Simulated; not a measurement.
**F₆Te (SMILES F[Te](F)(F)(F)(F)F): density, localisation and related maps**

The calculation's input:

```
crystal:
  periodic: [false, false, false]
  atoms:
    - {symbol: F, position_ang: [-0.890049, 0.270196, -1.888789]}
    - {symbol: F, position_ang: [0.498862, -0.609617, 1.504785]}
    - {symbol: F, position_ang: [0.976212, 1.304132, -0.289539]}
    - {symbol: F, position_ang: [-1.499203, 0.920795, 0.624280]}
    - {symbol: F, position_ang: [1.107967, -1.260240, -1.008275]}
    - {symbol: F, position_ang: [-1.367424, -1.643545, -0.094454]}
    - {symbol: Te, position_ang: [-0.195604, -0.169709, -0.191997]}
basis:
  gaussian: {orbitals: def2-SVPD}
hamiltonian: {xc: pbe0}
output: {forces: true, orbitals: {seedname: orbitals}}
```

Command:

```sh
dft run input.yaml --threads 2 --pin off --max-ram 4350MiB --events-out events.jsonl --progress --plain --runs-dir runs
```

Geometry: r2SCAN-D4/def2-SVP; core potentials replace the inner electrons of Te.

Theory: isolated molecule in a Gaussian basis; Kohn-Sham density functional theory, functional PBE0.

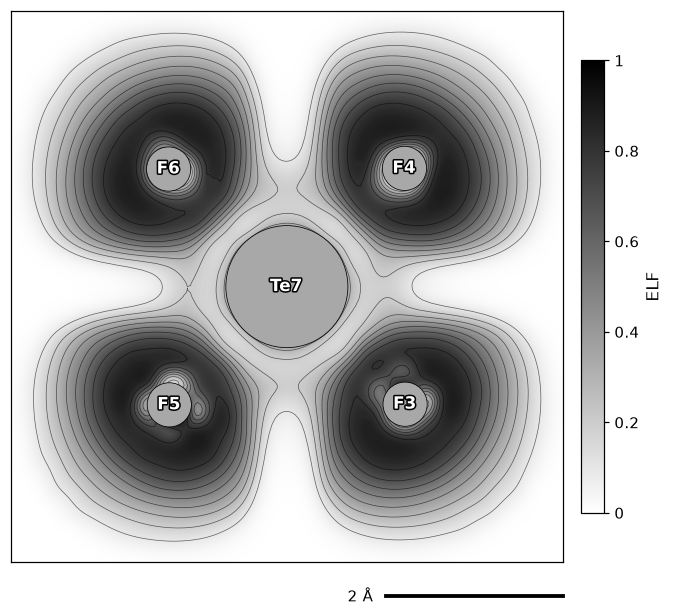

Figure 1. Electron localisation function on the plane of atoms F4, Te7 and F6. Grey discs cover the atomic cores.

Q: Describe what can be read from this map.

A: Atoms in the plane: F and Te. Te–F (1.89 Å): the ELF peaks at about 0.80 in the valence shell of F, 0.5 Å from its nucleus, and drops to about 0.15 between the two atoms. The ELF also peaks beside F5, F3, F4 and F6, away from the bonds: lone-pair regions.

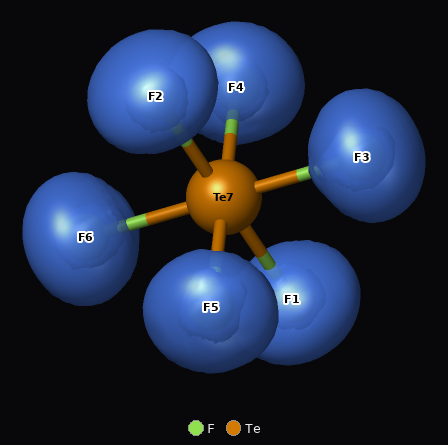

Figure 2. Isosurface of the ELF at 0.75 (blue), seen at a tilt. Core shells and regions of very low density are left out.

Q: Identify the bonds, lone pairs and shells in this picture.

A: At this value the surface marks out six regions wrapped around F (its lone pairs, merged into a ring or cap).

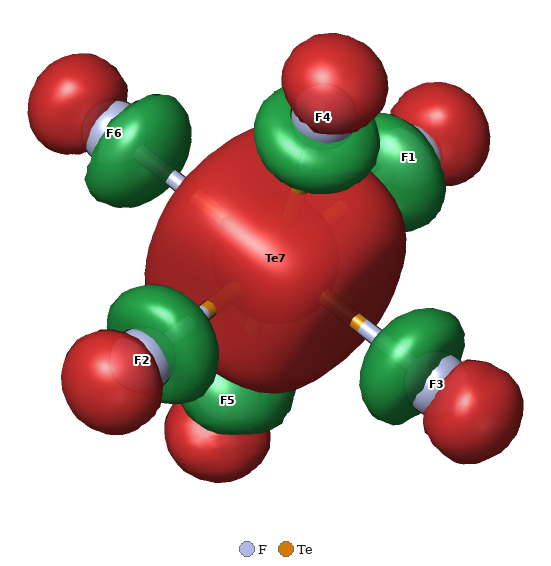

Figure 3. The LUMO at ±0.15 Å⁻³ᐟ² (green and red are the two phases), seen from one side.

Q: Describe this orbital and give its energy.

A: Its weight (Hirshfeld) is mainly on Te7 (about 30 %), F1 (about 10 %), F3 (about 10 %), F2 (about 10 %), F4 (about 10 %), F5 (about 10 %) and F6 (about 10 %); it is gerade (even under inversion). Its energy is −5.59 eV.

The run behind this (7 atoms in its input) took 28 s of wall time on 2 threads of AMD EPYC (Zen 3). The host was shared, and the program was a development build.
